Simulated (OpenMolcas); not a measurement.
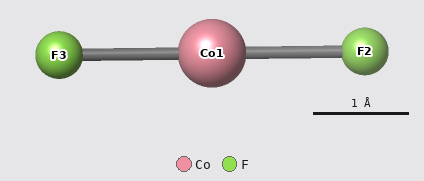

**Figure 1.** The structure (ball-and-stick view, seen on its broad side; atoms are numbered from 1 in the order of the input). Sticks mark near contacts.

**Single-point calculation, with input and output: CoF$_{2}$ (part 1 of 2)**

System: CoF$_{2}$, multiplicity 4.
Method: HF/ANO-R0, ROHF, sfX2C (OpenMolcas 26.06).

The geometry comes from this level: GFN2-xTB.

## Log
```
--- Start Module: gateway ---

                                              &GATEWAY

                       available to each process: 1.9 GB of memory, 1 thread

++    Symmetry information:
      ---------------------

                    Character Table for C1

                             E
                    a        1  x, y, xy, Rz, z, xz, Ry, yz, Rx, I
--

++    Basis set information:
      ----------------------

      Basis set label: CO.ANO-R...4S2P1D.

      Electronic valence basis set:
      ------------------
      Associated Effective Charge  27.000000 au
      Associated Actual Charge     27.000000 au
      Nuclear Model: Finite nucleus - Gaussian distribution
        Gaussian exponent, Xi/bohr**(-2):  2.87167E+08

      Shell  nPrim  nBasis  Cartesian Spherical Contaminant
         s      20       4        X
         p      12       2        X
         d       9       1                 X

      Basis set label: F.ANO-R...2S1P.

      Electronic valence basis set:
      ------------------
      Associated Effective Charge   9.000000 au
      Associated Actual Charge      9.000000 au
      Nuclear Model: Finite nucleus - Gaussian distribution
        Gaussian exponent, Xi/bohr**(-2):  5.35469E+08

      Shell  nPrim  nBasis  Cartesian Spherical Contaminant
         s      13       2        X
         p       8       1        X
--

++    Molecular structure info:
      -------------------------

                    ************************************************
                    **** Cartesian Coordinates / bohr, angstrom ****
                    ************************************************

     Center  Label                x              y              z                     x              y              z
        1      CO1              0.000038       0.000019       0.000132              0.000020       0.000010       0.000070
        2      F2              -0.029933      -0.037001       3.054270             -0.015840      -0.019580       1.616250
        3      F3               0.029914       0.036982      -3.054402              0.015830       0.019570      -1.616320

                    ***************************************
                    *    InterNuclear Distances / bohr    *
                    ***************************************

               1 CO1           2 F2            3 F3
    1 CO1      0.000000
    2 F2       3.054509        0.000000
    3 F3       3.054904        6.109413        0.000000

                    *******************************************
                    *    InterNuclear Distances / angstrom    *
                    *******************************************

               1 CO1           2 F2            3 F3
    1 CO1      0.000000
    2 F2       1.616377        0.000000
    3 F3       1.616586        3.232962        0.000000
--

            Nuclear Potential Energy            172.35698167 au

--- Stop Module: gateway /rc=_RC_ALL_IS_WELL_ ---

--- Start Module: seward ---

                                              &SEWARD

                       available to each process: 1.9 GB of memory, 1 thread

               SEWARD will generate:
                  Multipole Moment integrals up to order  2
                  Kinetic Energy integrals
                  Nuclear Attraction integrals (finite nuclei - Gaussian type)
                  One-Electron Hamiltonian integrals
                  Velocity integrals
                  Relativistic X2C integrals
                  Orbital angular momentum around (  0.0000   0.0000   0.0001 )
                  Velocity quadrupole around (  0.0000   0.0000   0.0001 )
                  Atomic mean-field integrals
                  Two-Electron Repulsion integrals

                   Integrals are discarded if absolute value <: 1.00E-14
                   Integral cutoff threshold is set to       <: 1.00E-16

            Nuclear Potential Energy            172.35698167 au

      Basis set specifications :
      Symmetry species         a
      Basis functions           25

--- Stop Module: seward /rc=_RC_ALL_IS_WELL_ ---
--- Module seward spent 1 second ---

--- Start Module: scf ---

                                                &SCF

                       available to each process: 1.9 GB of memory, 1 thread

++    Input section:
      --------------

      Header of the integral files:

      Cartesian coordinates in angstrom:
      -----------------------------------------------------
      No.  Label        X            Y            Z
      -----------------------------------------------------
       1   CO1        0.00002000   0.00001000   0.00007000
       2   F2        -0.01584000  -0.01958000   1.61625000
       3   F3         0.01583000   0.01957000  -1.61632000
      -----------------------------------------------------
      Nuclear repulsion energy =  172.35698167
--

++    Orbital specifications:
      -----------------------

      Symmetry species               1
                                     a
      Frozen orbitals                0
      Start temperature = 0.500
      End temperature   = 0.010
      Temperature Factor= 0.460
      Deleted orbitals               0
      Total number of orbitals      25
      Number of basis functions     25
--

      Molecular charge                           0.000

++    Optimization specifications:
      ----------------------------

      SCF Algorithm: Conventional USCF
      D(i)-D(i-1) density differences are used
      Number of density matrices in core                 5
      Maximum number of NDDO SCF iterations            400
      Maximum number of HF SCF iterations              400
      Threshold for SCF energy change             1.00E-09
      Threshold for density matrix                1.00E-04
      Threshold for Fock matrix                   1.50E-04
      Threshold for linear dependence             1.00E-09
      Threshold at which DIIS is turned on        1.50E-01
      Maximum depth in the DIIS procedure                5
      Maximum depth in the BFGS Hessian update          30
      Threshold at which QNR/C2DIIS is turned on  7.50E-02
      Threshold for Norm(delta) (QNR/C2DIIS)      1.00E-03
      All orbitals punched on: UHFORB
--

      Input vectors read from INPORB
      Orbital file label: *Guess orbitals

++ Convergence information
                               UHF SCF        iterations: Energy and convergence statistics

Iter     Tot. SCF        One-elec.       Two-elec.     Energy      Max Dij or  Max Fij      DNorm      TNorm      AccCon     Time
         Energy          Energy          Energy        Change      Delta Norm                                                in Sec.

 The total and one-electron energies are shifted by a value of      1000. a.u.

   1  -588.490139035 -1566.631600156   805.784479454   0.00E+00    1.78E-01*   2.05E-01*    9.50E+00   1.99E+02   None         0.
   2  -589.100975337 -1543.857091621   782.399134617  -6.11E-01*   4.74E-01*   3.01E-01*    1.44E+00   1.95E+02   EDIIS        0.
   3  -588.501729776 -1583.695613104   822.836901661   5.99E-01*   3.14E-02*   1.71E-01*    2.51E+00   2.01E+02   EDIIS        0.
   4  -590.163492729 -1555.575850918   793.055376521  -1.66E+00*   1.27E-01*   1.86E-01*    2.46E+00   1.97E+02   EDIIS        0.
   5  -590.463643199 -1563.826880470   801.006255603  -3.00E-01*   3.56E-01*   1.35E-01*    1.30E+00   1.98E+02   EDIIS        0.
   6  -590.537731002 -1557.260509427   794.365796757  -7.41E-02*   1.33E-01*   1.81E-01*    7.98E-01   1.97E+02   EDIIS        0.
   7  -590.546364748 -1558.804848587   795.901502172  -8.63E-03*   5.86E-02*   2.37E-02*    3.32E-01   1.97E+02   EDIIS        0.

       Fermi aufbau procedure completed!
      nOcc(alpha)=   24
      nOcc(beta) =   21

   8  -590.548074263 -1558.110756714   795.205700784  -1.71E-03*   3.44E-02*   1.85E-02*    1.21E-01   1.97E+02   c2DIIS       0.
   9  -590.548633502 -1558.208153548   795.302538378  -5.59E-04*   2.21E-02*   4.81E-03*    7.52E-02   1.97E+02   QNRc2DIIS    0.
  10  -590.548752553 -1558.086112395   795.180378174  -1.19E-04*   2.48E-02*   3.52E-03*    3.05E-02   1.97E+02   QNRc2DIIS    0.
  11  -590.548812123 -1558.051287416   795.145493625  -5.96E-05*   4.01E-03*   6.78E-04*    3.80E-02   1.97E+02   QNRc2DIIS    0.
  12  -590.548814240 -1558.061126658   795.155330751  -2.12E-06*   2.96E-03*   2.29E-04*    5.97E-03   1.97E+02   QNRc2DIIS    0.
  13  -590.548814727 -1558.063108659   795.157312264  -4.88E-07*   2.80E-04    2.29E-05     3.93E-03   1.97E+02   QNRc2DIIS    0.
  14  -590.548814732 -1558.062212855   795.156416456  -4.51E-09*   7.50E-05    1.31E-05     4.18E-04   1.97E+02   QNRc2DIIS    0.
  15  -590.548814733 -1558.062722372   795.156925972  -7.52E-10    5.27E-06    1.23E-06     1.01E-04   1.97E+02   QNRc2DIIS    0.

       Convergence after  15 Iterations
--

 *****************************************************************************************************************************
 *                                             SCF/KS-DFT Program, Final results                                             *
 *                                                       Final Results                                                       *
 *****************************************************************************************************************************

::    Total SCF energy                              -1590.5488147326
      One-electron energy                           -2558.0627223720
      Two-electron energy                             795.1569259720
      Nuclear repulsion energy                        172.3569816674
      Kinetic energy (interpolated)                  1659.4937566766
      Virial theorem                                    0.9584542324
      Total spin, S(S+1)                                3.7780039426
      Total spin, S                                     1.5069887749
      Max non-diagonal density matrix element           0.0000044259
      Max non-diagonal Fock matrix element              0.0000002911

      All orbitals with orbital energies smaller than  E(LUMO)+0.5 are printed

++    Molecular orbitals:
      -------------------

      Title: UHF orbitals (alpha)

      Molecular orbitals for symmetry species 1: a

      Basis set list:
        1 CO1    1s                 10 CO1    3pz                19 F2     2py
        2 CO1    2s                 11 CO1    3d2-               20 F2     2pz
        3 CO1    3s                 12 CO1    3d1-               21 F3     1s
        4 CO1    4s                 13 CO1    3d0                22 F3     2s
        5 CO1    2px                14 CO1    3d1+               23 F3     2px
        6 CO1    3px                15 CO1    3d2+               24 F3     2py
        7 CO1    2py                16 F2     1s                 25 F3     2pz
        8 CO1    3py                17 F2     2s
        9 CO1    2pz                18 F2     2px

  Index Energy  Occupation Coefficients ...

    1 -285.7831    1.0000          1 CO1    1s     ( 1.000),

    2  -35.4948    1.0000          2 CO1    2s     ( 1.000),

    3  -30.3085    1.0000          9 CO1    2pz    ( 1.000),

    4  -30.2428    1.0000          5 CO1    2px    ( 0.846),     7 CO1    2py    ( 0.533),

    5  -30.2428    1.0000          5 CO1    2px    (-0.533),     7 CO1    2py    ( 0.846),

    6  -25.6263    1.0000         16 F2     1s     ( 1.000),

    7  -25.6262    1.0000         21 F3     1s     ( 1.000),

    8   -4.7229    1.0000          3 CO1    3s     ( 0.999),

    9   -3.2506    1.0000         10 CO1    3pz    ( 0.997),

   10   -3.1093    1.0000          6 CO1    3px    ( 0.847),     8 CO1    3py    ( 0.531),

   11   -3.1093    1.0000          6 CO1    3px    (-0.531),     8 CO1    3py    ( 0.847),

   12   -1.3403    1.0000         17 F2     2s     ( 0.639),    22 F3     2s     ( 0.637),

   13   -1.2940    1.0000         17 F2     2s     (-0.707),    22 F3     2s     ( 0.709),

   14   -0.7314    1.0000         12 CO1    3d1-   ( 0.505),    14 CO1    3d1+   ( 0.805),

   15   -0.7314    1.0000         12 CO1    3d1-   ( 0.805),    14 CO1    3d1+   (-0.505),

   16   -0.6789    1.0000         13 CO1    3d0    ( 0.864),

   17   -0.6127    1.0000         11 CO1    3d2-   ( 1.000),

   18   -0.6127    1.0000         15 CO1    3d2+   ( 1.000),

   19   -0.3984    1.0000         18 F2     2px    ( 0.600),    19 F2     2py    ( 0.375),    23 F3     2px    ( 0.599),    24 F3     2py    ( 0.375),

   20   -0.3984    1.0000         18 F2     2px    (-0.375),    19 F2     2py    ( 0.600),    23 F3     2px    (-0.375),    24 F3     2py    ( 0.599),

   21   -0.3641    1.0000          4 CO1    4s     (-0.586),    13 CO1    3d0    ( 0.308),    20 F2     2pz    ( 0.502),    25 F3     2pz    (-0.500),

   22   -0.3581    1.0000         18 F2     2px    (-0.590),    19 F2     2py    (-0.369),    23 F3     2px    ( 0.591),    24 F3     2py    ( 0.370),

   23   -0.3581    1.0000         18 F2     2px    ( 0.369),    19 F2     2py    (-0.590),    23 F3     2px    (-0.370),    24 F3     2py    ( 0.591),

   24   -0.3233    1.0000         20 F2     2pz    ( 0.713),    25 F3     2pz    ( 0.714),

   25    0.2694    0.0000          4 CO1    4s     (-0.934),    20 F2     2pz    (-0.469),    25 F3     2pz    ( 0.469),

--

++    Static properties:
      ------------------

      LoProp Charges per center

                   CO1      F2       F3
      Nuclear     27.0000   9.0000   9.0000
      Electronic -25.9201  -9.5399  -9.5400

      Total        1.0799  -0.5399  -0.5400
--

      All orbitals with orbital energies smaller than  E(LUMO)+0.5 are printed

++    Molecular orbitals:
      -------------------

      Title: UHF orbitals (beta)

      Molecular orbitals for symmetry species 1: a

      Basis set list:
        1 CO1    1s                 10 CO1    3pz                19 F2     2py
        2 CO1    2s                 11 CO1    3d2-               20 F2     2pz
        3 CO1    3s                 12 CO1    3d1-               21 F3     1s
        4 CO1    4s                 13 CO1    3d0                22 F3     2s
        5 CO1    2px                14 CO1    3d1+               23 F3     2px
        6 CO1    3px                15 CO1    3d2+               24 F3     2py
        7 CO1    2py                16 F2     1s                 25 F3     2pz
        8 CO1    3py                17 F2     2s
        9 CO1    2pz                18 F2     2px

  Index Energy  Occupation Coefficients ...

    1 -285.7809    1.0000          1 CO1    1s     ( 1.000),

    2  -35.4160    1.0000          2 CO1    2s     ( 1.000),

    3  -30.1937    1.0000          9 CO1    2pz    ( 1.000),

    4  -30.1842    1.0000          5 CO1    2px    (-0.522),     7 CO1    2py    ( 0.853),

    5  -30.1842    1.0000          5 CO1    2px    ( 0.853),     7 CO1    2py    ( 0.521),

    6  -25.6190    1.0000         16 F2     1s     ( 0.999),

    7  -25.6189    1.0000         21 F3     1s     ( 0.999),

    8   -4.4964    1.0000          3 CO1    3s     ( 0.999),

    9   -2.9138    1.0000          6 CO1    3px    (-0.530),     8 CO1    3py    ( 0.848),

   10   -2.9138    1.0000          6 CO1    3px    ( 0.848),     8 CO1    3py    ( 0.529),

   11   -2.8376    1.0000         10 CO1    3pz    ( 0.993),

   12   -1.3137    1.0000         17 F2     2s     ( 0.651),    22 F3     2s     ( 0.650),

   13   -1.2703    1.0000         17 F2     2s     (-0.706),    22 F3     2s     ( 0.707),

   14   -0.5137    1.0000         11 CO1    3d2-   ( 1.000),

   15   -0.5137    1.0000         15 CO1    3d2+   ( 1.000),

   16   -0.4648    1.0000         13 CO1    3d0    (-0.350),    20 F2     2pz    ( 0.597),    25 F3     2pz    (-0.597),

   17   -0.3903    1.0000         18 F2     2px    ( 0.341),    19 F2     2py    (-0.548),    23 F3     2px    (-0.341),    24 F3     2py    ( 0.547),

   18   -0.3903    1.0000         18 F2     2px    ( 0.547),    19 F2     2py    ( 0.341),    23 F3     2px    (-0.547),    24 F3     2py    (-0.341),

   19   -0.3410    1.0000         20 F2     2pz    ( 0.712),    25 F3     2pz    ( 0.713),

   20   -0.3370    1.0000         18 F2     2px    (-0.374),    19 F2     2py    ( 0.599),    23 F3     2px    (-0.375),    24 F3     2py    ( 0.600),

   21   -0.3370    1.0000         18 F2     2px    ( 0.599),    19 F2     2py    ( 0.374),    23 F3     2px    ( 0.600),    24 F3     2py    ( 0.375),

   22    0.0792    0.0000          4 CO1    4s     (-0.923),    13 CO1    3d0    ( 0.472),

   23    0.2853    0.0000         12 CO1    3d1-   ( 0.507),    14 CO1    3d1+   ( 0.811),

   24    0.2853    0.0000         12 CO1    3d1-   (-0.811),    14 CO1    3d1+   ( 0.508),

   25    0.4439    0.0000          4 CO1    4s     (-0.604),    13 CO1    3d0    (-0.848),

--

++    Molecular charges:
      ------------------

      Mulliken charges per centre and basis function type
      ---------------------------------------------------
```

Time and hardware: the OpenMolcas run behind this (3 atoms in its input) took 3.6 s of wall time on one thread of Arm Neoverse V2. Command: `pymolcas step1.input > step1.log`. The host was shared, so the time is rough.
